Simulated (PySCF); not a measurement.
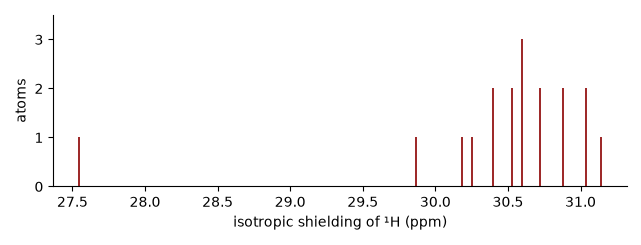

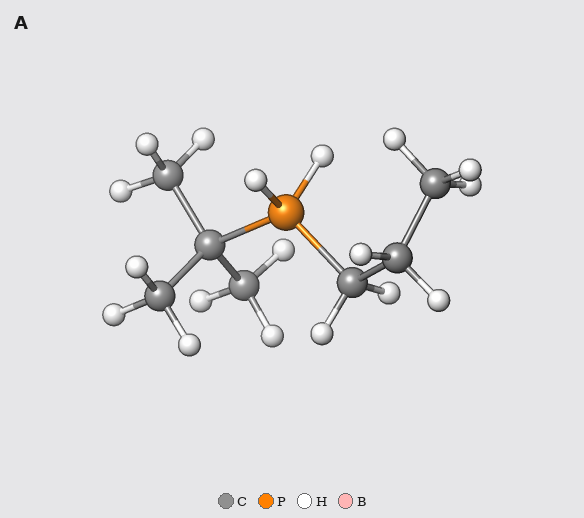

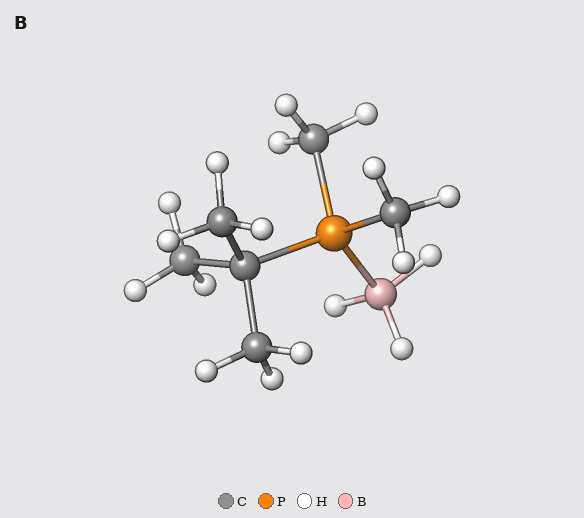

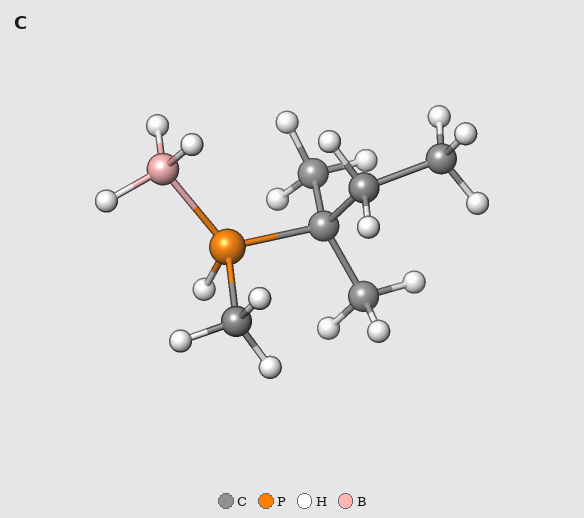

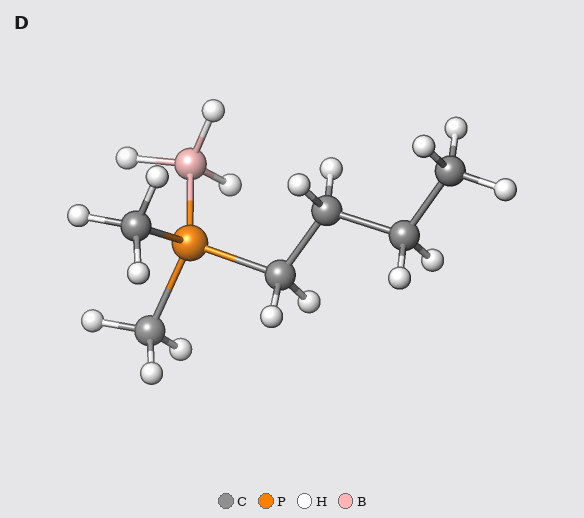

The sticks are computed shieldings of one of the molecules, for one fixed geometry (GFN2-xTB) with near-equal lines merged to their mean. Low shielding means a high chemical shift. Method: GIAO PBE0/pcSseg-1 NMR shielding, non-relativistic, gas phase (PySCF 2.14.0).

**Match the spectrum to a structure.**

C, `[BH3-][P@H+](C)C(C)(C)CC`. Its 18 H atoms give lines at 27.55, 29.87, 30.19, 30.25, 30.40 (2 atoms), 30.53 (2 atoms), 30.60 (3 atoms), 30.72 (2 atoms), 30.88 (2 atoms), 31.04 (2 atoms), 31.14 ppm.

The geometry is semi-empirical. Around B, P such bond lengths and angles can be off by a tenth of an ångström or more and by several degrees, and values that hang on the shape move with them.

Run times: 4 timed runs behind this (PBE0/pcSseg-1 NMR shielding; inputs of 26 atoms) took 41 to 63 s of wall time each, on one thread of Arm Neoverse V1 or Arm Neoverse V2. The hosts were shared, so the times are rough.
